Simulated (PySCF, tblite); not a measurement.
# C5H10F2GeO: geometry, infrared bands and NMR shifts

What infrared bands and NMR shifts should C5H10F2GeO (`C=C(C)CC[O][GeH]([F])[F]`) show?

Programs: tblite 0.8.0 and PySCF 2.14.0, with density-fitted response routines of our own. Each step states its level of theory. These are calculated values for one molecule in the gas phase, unless marked as measured. Atoms are numbered from 0 throughout.

### Step 1. The starting structure

19 atoms, charge 0, multiplicity 1; geometry from: force field or distance geometry start.

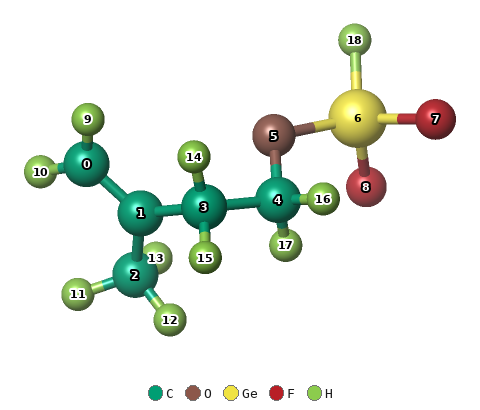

The starting geometry (carbon teal, oxygen brown, germanium yellow, fluorine red, hydrogen green), atoms numbered.

### Step 2. Optimising the geometry with GFN2-xTB

The job: settings as JSON, then the geometry in Å.

```
{"job": {"kind": "relax", "xc": "GFN2-xTB", "basis": "xTB"}, "charge": 0, "multiplicity": 1}
C     -2.178200     1.224100     0.087600
C     -1.515700     0.075600     0.077000
C     -1.735300    -0.837100    -1.087600
C     -0.583400    -0.279000     1.186700
C      0.841500    -0.501400     0.741700
O      1.256800     0.705500     0.153000
Ge     2.942100     0.619800    -0.447100
F      4.056600     0.046700     0.805000
F      2.969900    -0.465600    -1.835000
H     -2.053700     1.900600     0.914200
H     -2.860100     1.430100    -0.761900
H     -2.792700    -0.834800    -1.409100
H     -1.459900    -1.847700    -0.728200
H     -1.103500    -0.563900    -1.959600
H     -0.612200     0.571900     1.912800
H     -0.960100    -1.220100     1.713500
H      1.475800    -0.817800     1.575200
H      0.879400    -1.239200    -0.114500
H      3.422800     2.041700    -0.831300
```

Command:

```sh
> OMP_NUM_THREADS=1 python probes_run.py task.json out
```

This one command runs all jobs of the session in turn.

What it wrote:

```text
step      E/eV     max force
  0    -852.38806    1.972
  1    -852.60218    1.213
  2    -852.71166    0.916
  3    -852.76666    0.736
  4    -852.81143    0.570
  5    -852.84005    0.378
  6    -852.85427    0.275
  7    -852.86615    0.351
  8    -852.87485    0.295
  9    -852.88070    0.172
 10    -852.88395    0.132
 11    -852.88620    0.124
 12    -852.88834    0.137
 13    -852.89076    0.108
 14    -852.89327    0.137
 15    -852.89554    0.150
 16    -852.89740    0.116
 17    -852.89884    0.104
 18    -852.90009    0.108
 19    -852.90150    0.108
 20    -852.90317    0.127
 21    -852.90491    0.107
 22    -852.90659    0.107
 23    -852.90820    0.108
 24    -852.90973    0.101
 25    -852.91098    0.102
 26    -852.91190    0.071
 27    -852.91280    0.091
 28    -852.91419    0.107
 29    -852.91632    0.127
 30    -852.91880    0.142
 31    -852.92085    0.109
 32    -852.92242    0.134
 33    -852.92419    0.150
 34    -852.92664    0.145
 35    -852.92896    0.121
 36    -852.93033    0.070
 37    -852.93106    0.071
 38    -852.93159    0.060
 39    -852.93208    0.054
 40    -852.93254    0.062
 41    -852.93295    0.056
 42    -852.93339    0.058
 43    -852.93382    0.057
 44    -852.93435    0.061
 45    -852.93477    0.064
 46    -852.93519    0.048
 47    -852.93564    0.052
 48    -852.93610    0.045
 49    -852.93648    0.063
 50    -852.93677    0.059
 51    -852.93707    0.044
 52    -852.93742    0.048
 53    -852.93779    0.044
 54    -852.93816    0.056
 55    -852.93862    0.062
 56    -852.93932    0.071
 57    -852.94032    0.096
 58    -852.94144    0.086
 59    -852.94237    0.082
 60    -852.94293    0.075
 61    -852.94283    0.160
 62    -852.94404    0.056
 63    -852.94452    0.036
 64    -852.94536    0.037
 65    -852.94555    0.035
 66    -852.94605    0.036
 67    -852.94642    0.041
 68    -852.94678    0.037
 69    -852.94703    0.034
 70    -852.94725    0.031
 71    -852.94747    0.032
 72    -852.94768    0.041
 73    -852.94787    0.034
 74    -852.94800    0.030
 75    -852.94812    0.025
 76    -852.94824    0.029
 77    -852.94840    0.033
 78    -852.94860    0.037
 79    -852.94879    0.034
 80    -852.94897    0.042
 81    -852.94919    0.045
 82    -852.94947    0.041
 83    -852.94976    0.042
 84    -852.95001    0.043
 85    -852.95025    0.040
 86    -852.95057    0.052
 87    -852.95108    0.056
 88    -852.95176    0.056
 89    -852.95254    0.072
 90    -852.95341    0.084
 91    -852.95450    0.093
 92    -852.95528    0.129
 93    -852.95661    0.081
 94    -852.95735    0.053
 95    -852.95796    0.048
 96    -852.95832    0.046
 97    -852.95928    0.083
 98    -852.96099    0.131
 99    -852.96358    0.164
100    -852.96488    0.140
101    -852.96619    0.107
102    -852.96786    0.082
103    -852.96908    0.070
104    -852.97072    0.086
105    -852.97269    0.114
106    -852.97496    0.093
107    -852.97739    0.082
108    -852.97910    0.087
109    -852.98066    0.082
110    -852.98198    0.126
111    -852.98308    0.106
112    -852.98459    0.115
113    -852.98674    0.148
114    -852.98860    0.145
115    -852.99172    0.161
116    -852.99517    0.191
117    -852.99850    0.173
118    -853.00074    0.157
119    -853.00403    0.177
120    -853.00744    0.138
121    -853.01199    0.153
122    -853.01467    0.144
123    -853.01842    0.185
124    -853.02441    0.162
125    -853.03038    0.309
126    -853.04026    0.234
127    -853.04653    0.206
128    -853.05259    0.153
129    -853.05747    0.157
130    -853.06249    0.217
131    -853.06217    0.243
132    -853.06993    0.187
133    -853.07208    0.106
134    -853.07669    0.117
135    -853.07904    0.134
136    -853.08173    0.111
137    -853.08308    0.101
138    -853.08404    0.067
139    -853.08496    0.082
140    -853.08586    0.086
141    -853.08693    0.068
142    -853.08805    0.072
143    -853.08907    0.054
144    -853.08989    0.055
145    -853.09064    0.058
146    -853.09141    0.052
147    -853.09210    0.052
148    -853.09265    0.049
149    -853.09312    0.045
150    -853.09360    0.044
151    -853.09414    0.052
152    -853.09468    0.056
153    -853.09519    0.052
154    -853.09570    0.049
155    -853.09633    0.053
156    -853.09710    0.052
157    -853.09789    0.059
158    -853.09855    0.057
159    -853.09911    0.055
160    -853.09970    0.059
161    -853.10046    0.069
162    -853.10136    0.074
163    -853.10225    0.059
164    -853.10302    0.067
165    -853.10363    0.061
166    -853.10407    0.053
167    -853.10439    0.058
168    -853.10465    0.040
169    -853.10490    0.041
170    -853.10515    0.047
171    -853.10538    0.035
172    -853.10564    0.031
173    -853.10588    0.029
174    -853.10614    0.035
175    -853.10640    0.035
176    -853.10666    0.037
177    -853.10693    0.037
178    -853.10716    0.031
179    -853.10732    0.029
180    -853.10741    0.017
181    -853.10747    0.015
182    -853.10753    0.014
183    -853.10756    0.013
184    -853.10759    0.012
185    -853.10762    0.011
186    -853.10764    0.012
187    -853.10767    0.013
188    -853.10771    0.014
189    -853.10776    0.015
190    -853.10784    0.018
191    -853.10794    0.025
192    -853.10805    0.027
193    -853.10818    0.026
194    -853.10833    0.029
195    -853.10851    0.030
196    -853.10868    0.029
197    -853.10884    0.029
198    -853.10902    0.027
199    -853.10919    0.027
200    -853.10931    0.025
201    -853.10930    0.059
202    -853.10946    0.019
203    -853.10952    0.015
204    -853.10965    0.013
205    -853.10969    0.014
206    -853.10972    0.010
207    -853.10974    0.008
```

Along the way: (not every step is listed)

```csv
step,energy from step 0 (eV),largest force (eV/Å)
0,0.0000,1.9720
1,-0.2141,1.2132
2,-0.3236,0.9156
3,-0.3786,0.7357
4,-0.4234,0.5700
5,-0.4520,0.3778
6,-0.4662,0.2754
7,-0.4781,0.3512
8,-0.4868,0.2951
27,-0.5247,0.0914
46,-0.5471,0.0475
65,-0.5575,0.0348
84,-0.5620,0.0428
103,-0.5810,0.0700
122,-0.6266,0.1440
141,-0.6989,0.0682
160,-0.7116,0.0593
179,-0.7193,0.0295
198,-0.7210,0.0270
202,-0.7214,0.0186
203,-0.7215,0.0149
204,-0.7216,0.0128
205,-0.7216,0.0136
206,-0.7217,0.0100
207,-0.7217,0.0082
```

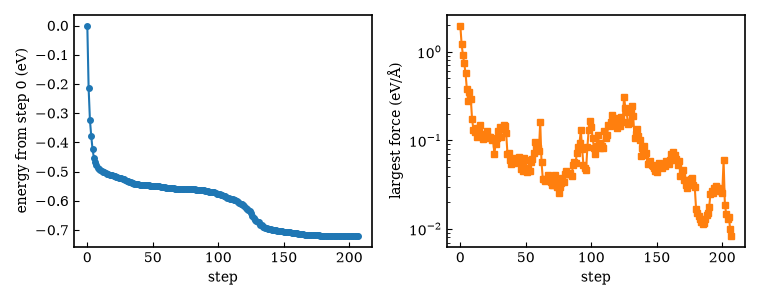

Energy and largest force along the relaxation.

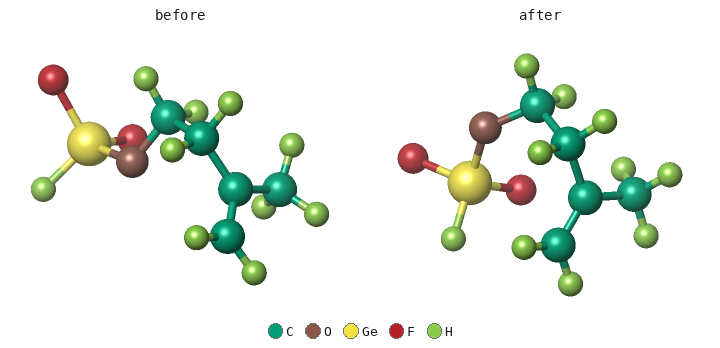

The geometry before (left) and after (right).

Distances of close pairs at the start and the end, largest changes first:

```csv
bond,before (Å),after (Å),change (Å)
O5–Ge6,1.791,1.710,-0.081
Ge6–H18,1.549,1.480,-0.069
Ge6–F7,1.772,1.718,-0.053
C3–H15,1.142,1.092,-0.051
C4–H17,1.131,1.094,-0.037
C0–H10,1.109,1.077,-0.031
C3–H14,1.119,1.091,-0.028
Ge6–F8,1.762,1.735,-0.027
```

The final coordinates are the input of the step that follows.

### Step 3. Infrared spectrum with GFN2-xTB

The job: settings as JSON, then the geometry in Å.

```
{"job": {"kind": "ir", "xc": "GFN2-xTB", "basis": "xTB"}, "charge": 0, "multiplicity": 1}
C     -1.201732     1.399139    -0.257144
C     -1.117122     0.092899    -0.039395
C     -1.453558    -0.916866    -1.090529
C     -0.648050    -0.448602     1.281704
C      0.787724    -0.972384     1.188289
O      1.738153     0.050395     0.928040
Ge     2.038534     0.986495    -0.471518
F      3.752058     1.114856    -0.462546
F      1.710034     0.050717    -1.894818
H     -0.990908     2.117752     0.519639
H     -1.540537     1.796225    -1.199615
H     -1.877007    -0.435471    -1.967303
H     -2.165374    -1.645361    -0.704662
H     -0.557927    -1.454915    -1.400020
H     -0.681265     0.334585     2.040676
H     -1.283476    -1.277396     1.599553
H      1.090203    -1.399681     2.149220
H      0.854848    -1.750376     0.422221
H      1.535601     2.367241    -0.649255
```

What it wrote:

```text
mode    cm-1     km/mol
  1      32.0      2.35
  2      44.3      1.65
  3      71.1      0.04
  4      92.8      9.38
  5     106.2      0.10
  6     124.9      1.02
  7     166.4     18.19
  8     196.9     36.30
  9     234.9      6.90
 10     263.7     25.88
 11     392.2      0.48
 12     412.0      4.95
 13     426.6      0.71
 14     466.0     80.69
 15     498.9    165.52
 16     504.7     66.53
 17     541.9     88.79
 18     553.7     17.28
 19     613.4     52.56
 20     716.9      0.72
 21     814.9      0.40
 22     886.5     12.19
 23     906.9     54.48
 24     952.2      7.49
 25     983.2      1.66
 26    1008.3     19.55
 27    1043.3      1.62
 28    1070.2     42.57
 29    1072.7     83.54
 30    1170.8     17.26
 31    1220.7      5.81
 32    1277.4     10.25
 33    1315.1      4.95
 34    1329.8      8.30
 35    1397.4      7.08
 36    1413.7      8.20
 37    1456.4      1.27
 38    1463.0      2.57
 39    1477.9      8.15
 40    1478.3      4.43
 41    1712.6     26.78
 42    2049.5    137.07
 43    2926.8     22.62
 44    2941.2     31.00
 45    2980.3     28.81
 46    2993.4     28.79
 47    3004.5     20.46
 48    3018.4     27.69
 49    3057.2     18.04
 50    3079.5     21.22
 51    3115.5     36.03
```

Which atoms move in the most intense modes:

```csv
cm⁻¹,km/mol,atoms
466,80.7,"F8 60 %, Ge6 15 %, F7 10 %"
499,165.5,"F7 49 %, Ge6 24 %, F8 14 %"
505,66.5,"O5 26 %, Ge6 20 %, F7 15 %"
542,88.8,H18 79 %
613,52.6,H18 95 %
907,54.5,"C3 26 %, H15 19 %, H10 18 %, O5 15 %"
1073,83.5,"C4 45 %, C3 23 %, O5 16 %"
2050,137.1,H18 99 %
```

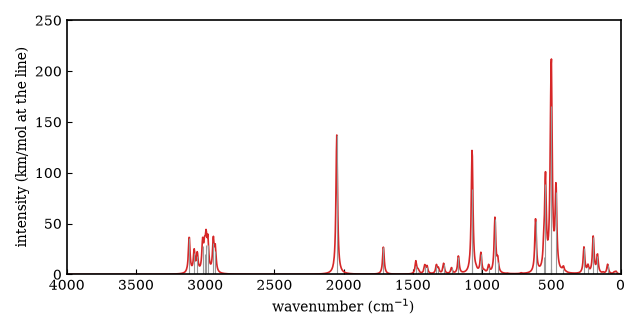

The infrared spectrum from these modes, unscaled. Lines are broadened to a width of 14 cm⁻¹ (Lorentzian).

### Step 4. Nuclear shieldings: PBE0/pcSseg-1

Settings changed since step 3:

```diff
@@ -1,2 +1,2 @@
-{"job": {"kind": "ir", "xc": "GFN2-xTB", "basis": "xTB"}, "charge": 0, "multiplicity": 1}
+{"job": {"kind": "nmr", "xc": "PBE0", "basis": "pcSseg-1"}, "charge": 0, "multiplicity": 1}
 C     -1.201732     1.399139    -0.257144
```

Method: GIAO PBE0/pcSseg-1 NMR shielding, non-relativistic, gas phase.

What it wrote:

```text
coarse grid: 73816 points
cycle   1  E = -2547.2635849221  dE =  3.412e-01  |g| = 1.365e+00  |ddm| = 4.008e+00
cycle   2  E = -2546.9399903144  dE =  3.236e-01  |g| = 1.986e+00  |ddm| = 1.970e+00
cycle   3  E = -2547.4942822469  dE = -5.543e-01  |g| = 1.892e-01  |ddm| = 1.311e+00
cycle   4  E = -2547.4996074872  dE = -5.325e-03  |g| = 7.654e-02  |ddm| = 1.738e-01
cycle   5  E = -2547.5005395795  dE = -9.321e-04  |g| = 2.285e-02  |ddm| = 6.342e-02
cycle   6  E = -2547.5006208387  dE = -8.126e-05  |g| = 4.686e-03  |ddm| = 1.562e-02
cycle   7  E = -2547.5006245290  dE = -3.690e-06  |g| = 5.790e-04  |ddm| = 3.624e-03
final grid: 157216 points
cycle   8  E = -2547.5007475874  dE = -1.782e-07  |g| = 6.523e-04  |ddm| = 2.871e-03
cycle   9  E = -2547.5007475356  dE =  5.175e-08  |g| = 8.373e-04  |ddm| = 1.232e-03
cycle  10  E = -2547.5007476808  dE = -1.452e-07  |g| = 1.077e-04  |ddm| = 6.729e-04
cycle  11  E = -2547.5007476828  dE = -1.998e-09  |g| = 2.139e-05  |ddm| = 8.993e-05
cycle  12  E = -2547.5007476829  dE = -9.049e-11  |g| = 6.028e-06  |ddm| = 2.191e-05
converged SCF energy = -2547.5007476829

GIAO shielding tensors (ppm)
atom      isotropic    diamagn.    paramagn.     s11        s22        s33       span
  0 C       60.864     255.971    -195.107    -46.429     85.717    143.305    189.734
  1 C       31.497     264.267    -232.771    -89.361     18.815    165.036    254.397
  2 C      162.435     247.704     -85.270    143.287    156.983    187.035     43.747
  3 C      139.361     249.446    -110.086    128.279    140.073    149.731     21.452
  4 C      115.170     245.290    -130.120     75.500    106.182    163.829     88.329
  5 O      267.381     403.348    -135.967    237.830    269.020    295.295     57.465
  6 Ge    1390.506    2755.855   -1365.348   1317.595   1362.317   1491.608    174.013
  7 F      320.036     474.764    -154.728    261.095    297.177    401.837    140.742
  8 F      341.931     479.142    -137.211    286.227    336.311    403.257    117.030
  9 H       26.413      33.465      -7.052     22.068     26.125     31.045      8.976
 10 H       26.341      32.754      -6.413     22.723     25.964     30.337      7.614
 11 H       29.711      30.699      -0.988     26.064     28.010     35.058      8.995
 12 H       30.082      29.490       0.592     25.808     27.955     36.484     10.676
 13 H       29.261      31.369      -2.108     25.186     29.674     32.922      7.736
 14 H       29.107      32.346      -3.239     25.879     27.566     33.876      7.997
 15 H       29.594      31.555      -1.961     25.630     28.014     35.139      9.509
 16 H       27.280      28.968      -1.688     21.574     26.864     33.402     11.828
 17 H       27.129      31.711      -4.582     23.321     26.083     31.984      8.664
 18 H       25.659      28.531      -2.872     17.215     22.192     37.569     20.354
```

Wall time 48 s (1 thread of Arm Neoverse V2, shared host); peak memory 1 GiB.

Shifts follow as δ = σ(reference) − σ, with reference shieldings (ppm) from runs at the same level and on the same kind of geometry: ¹H TMS 31.72, ¹³C TMS 186.9, ¹⁹F CFCl3 170.9, ¹⁷O H2O 336.1, ⁷³Ge GeMe4 1331. The references are single molecules in the gas phase, so shifts against H2O, NH3, PH3, H3PO4 or CFCl3 are not on the usual liquid scales and can be off by tens of ppm. Atoms listed in one row are averaged.

```csv
atoms,environment,σ (ppm),δ (ppm)
C1,fully substituted alkene carbon,31.5,155.4
C0,terminal =CH2 carbon,60.9,126.1
C4,sp3 CH2 bonded to O,115.2,71.8
C3,allylic sp3 CH2,139.4,47.6
C2,allylic methyl carbon,162.4,24.5
H18,"hydrogen on a germanium bonded to 2 F, O",25.66,6.06
H10,hydrogen on a terminal =CH2 carbon,26.34,5.38
H9,hydrogen on a terminal =CH2 carbon,26.41,5.30
"H16, H17",hydrogen on an sp3 CH2 bonded to O,27.20,4.51
"H14, H15",hydrogen on an allylic sp3 CH2,29.35,2.37
"H11, H12, H13",hydrogen on an allylic methyl carbon,29.68,2.03
O5,"oxygen bonded to C, Ge",267.4,68.7
Ge6,"germanium bonded to 2 F, O, H",1391,-60
"F7, F8",fluorine bonded to Ge,331.0,-160.0
```

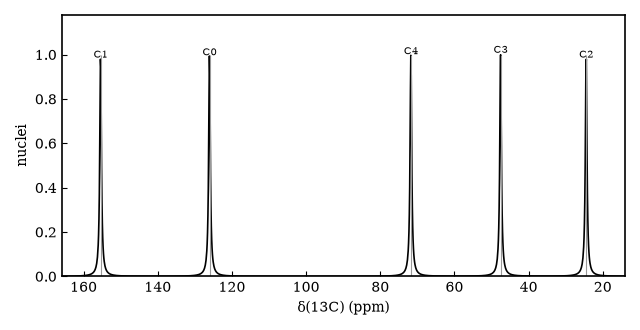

¹³C lines at the computed shifts, without couplings. Lines are broadened to a width of 0.52 ppm (Lorentzian).

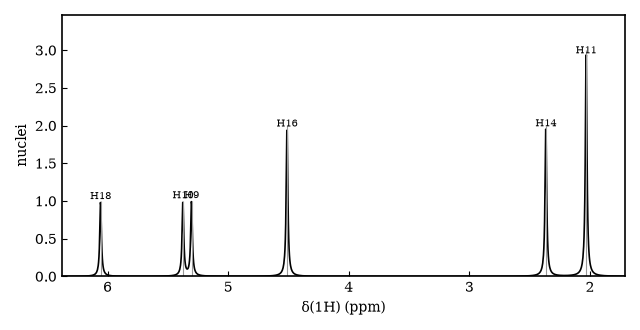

¹H lines at the computed shifts, without couplings. Lines are broadened to a width of 0.02 ppm (Lorentzian).

Charges from the same density, by scheme (e):

```csv
atoms,Mulliken,IAO,Hirshfeld,ESP fit
C0,-0.08,-0.35,-0.11,-0.64
C1,-0.52,0.04,0.02,0.38
C2,-0.14,-0.43,-0.12,-0.66
C3,-0.12,-0.28,-0.08,-0.39
C4,0.10,-0.04,0.01,0.20
O5,-0.73,-0.61,-0.23,-0.48
Ge6,1.38,1.49,0.60,0.97
"F7, F8",-0.49,-0.53,-0.24,-0.36
```

ESP fit charges:

C0 -0.64; C1 0.38; C2 -0.66; C3 -0.39; C4 0.20; O5 -0.48; Ge6 0.97; F7 -0.36; F8 -0.35; H9 0.21; H10 0.22; H11 0.19; H12 0.19; H13 0.20; H14 0.14; H15 0.13; H16 0.06; H17 0.06; H18 -0.06

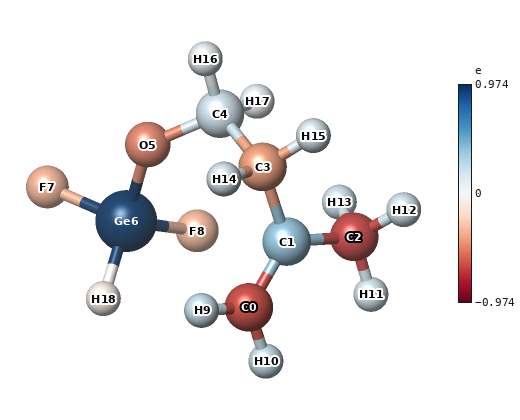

ESP fit charges, as colours on the atoms.

Mayer bond orders: C0–C1 1.94, C1–C2 1.04, C1–C3 1.02, C3–C4 1.03, C4–O5 0.86, O5–Ge6 0.88, Ge6–F7 0.83, Ge6–F8 0.78.

### Step 5. Outcome

| quantity | value |
| --- | --- |
| strongest single infrared mode (GFN2-xTB) | 499 cm⁻¹, 166 km/mol |
| zero-point energy (GFN2-xTB) | 87.3 kcal/mol |
| ¹³C shifts against TMS (PBE0/pcSseg-1) | 155.4, 126.1, 71.8, 47.6, 24.5 ppm |
| ¹H shifts against TMS (PBE0/pcSseg-1, means over atoms taken as alike) | 6.06, 5.38, 5.30, 4.51, 2.37, 2.03 ppm |
| ¹⁷O shifts against H2O (PBE0/pcSseg-1) | 68.7 ppm |
| ⁷³Ge shifts against GeMe4 (PBE0/pcSseg-1) | -60 ppm |
| ¹⁹F shifts against CFCl3 (PBE0/pcSseg-1, means over atoms taken as alike) | -160.0 ppm |

The optimisation took 207 steps and gained 0.722 eV; among the close pairs (by a distance rule), O5–Ge6 changed most, from 1.791 to 1.710 Å. All 51 modes are real, so the xTB geometry is a minimum. The strongest single mode, at 499 cm⁻¹, moves mainly F7 and Ge6. Unscaled tight-binding wavenumbers are off by several per cent, some by more. Its intensities can rank the bands wrongly. The most deshielded carbon is C1 (fully substituted alkene carbon), at 155.4 ppm: an sp2 carbon of a C=C bond. At PBE0/pcSseg-1: Shielding is most anisotropic at C1 (span 254 ppm, paramagnetic term -233 ppm). Spin-orbit coupling is left out, which matters for shieldings and couplings at and beside the heavy atoms.
